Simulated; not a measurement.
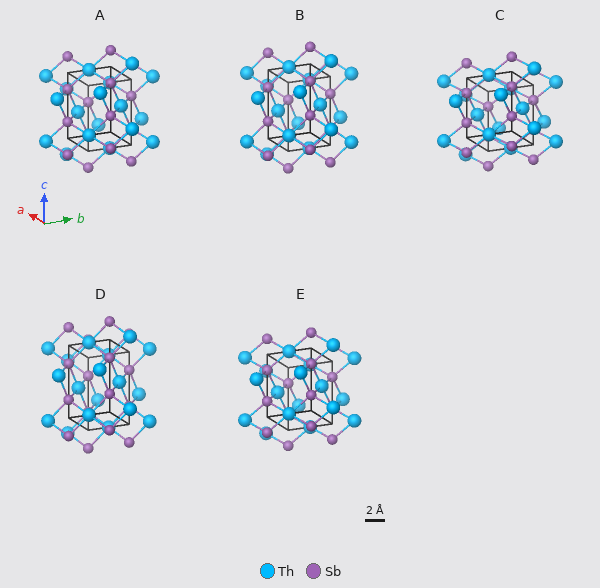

5 geometries from one relaxation of solid ThSb (built on the PtS type) (coarse preliminary run), in shuffled order. The picture is a ball-and-stick view of the cell of the calculation, seen from a free direction.

All numbers below come from DFT PBEsol, scalar-relativistic, plane waves, PAW. Set-up: plane-wave cutoff 420 eV; k-point mesh 4 × 4 × 4; occupations gaussian; smearing width 0.05 eV; no spin polarisation; cell relaxed at fixed volume; force threshold 0.04 eV/Å; at most 40 steps.

**Order the frames from highest to lowest energy.**

C, E, A, B, D. They are steps 0, 1, 2, 3, 7, at +153 meV per atom, +108 meV per atom, +64.7 meV per atom, +25.1 meV per atom relative to the last. The atoms keep their places relative to the cell (all moves are under 0.005 Å). The drawn cell changes at constant volume: a = b 5.476 → 4.963 Å (−9.4 %), c 6.818 → 8.298 Å (+21.7 %). Among the contacts that change: Sb–Th 3.225 → 3.235 Å. Among the angles between lasting bonds that change: Sb–Th–Sb 116.2° → 100.2°, Th–Sb–Th 116.2° → 100.2°, Sb–Th–Sb 63.8° → 79.8°. The space group stays P4_2/mmc (No. 131). After 5 accepted moves (7 points after the start) the energy has fallen by 153 meV per atom. All forces vanish by symmetry, so only the cell relaxes. Pressure: −5.36 GPa at the start and −6.02 GPa at the end. The SCF was repeated twice at an unchanged geometry on a basis and grid sized afresh for the cell, which shifted the energy by 10.3 meV per atom at most. Cost: 41 s on 4 threads of Arm Neoverse N1, with other jobs on the host, peak memory 0.61 GiB.
